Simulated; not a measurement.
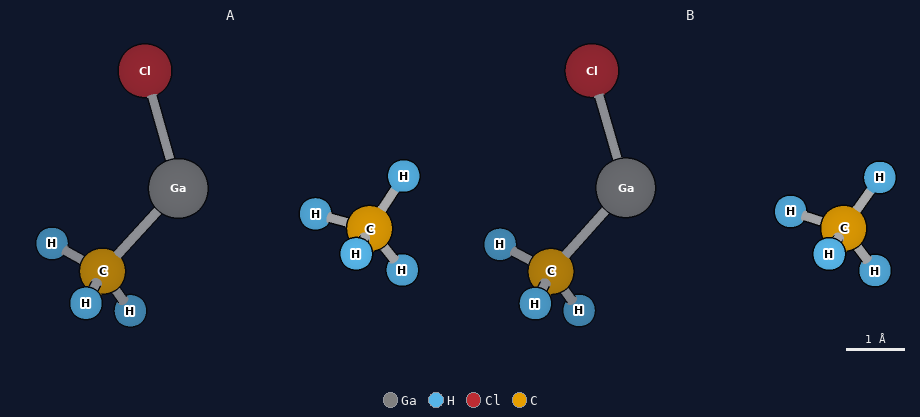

Two geometries of C₂H₇ClGa (multiplicity 2), drawn at one scale. One is the start of a relaxation, the other its converged end. A ball-and-stick model, seen at a tilt.

Computed with UKS PBE/def2-SVP. Settings: collinear spin; force threshold 0.03 eV/Å; at most 50 steps.

### Which one is relaxed?

Structure B is the relaxed one. The run was meant to prepare an end point of a later path (reaction) calculation, from a guessed geometry; whether the relaxed structure still is that end point isn't judged here. An H atom moves most after the best rigid fit: 0.32 Å. Largest moves by element: H 0.32 Å, C 0.28 Å, Cl 0.26 Å, Ga 0.25 Å. Near-neighbour distances that change, for instance: Cl–Ga 2.216 → 2.211 Å. Over 3 geometry steps the energy falls by 0.47 kcal/mol. Largest force component: 0.12 eV/Å at the start, 0.016 eV/Å at the end. The run took 8.1 s on 4 threads of Intel(R) Xeon(R) CPU @ 2.80GHz (Skylake/Cascade Lake) (shared host), peak memory 0.2 GiB.

Limits of the set-up: the start holds two separate molecules, 2.8 Å apart at their closest, whose relative position is a soft coordinate and is computed without a dispersion correction.
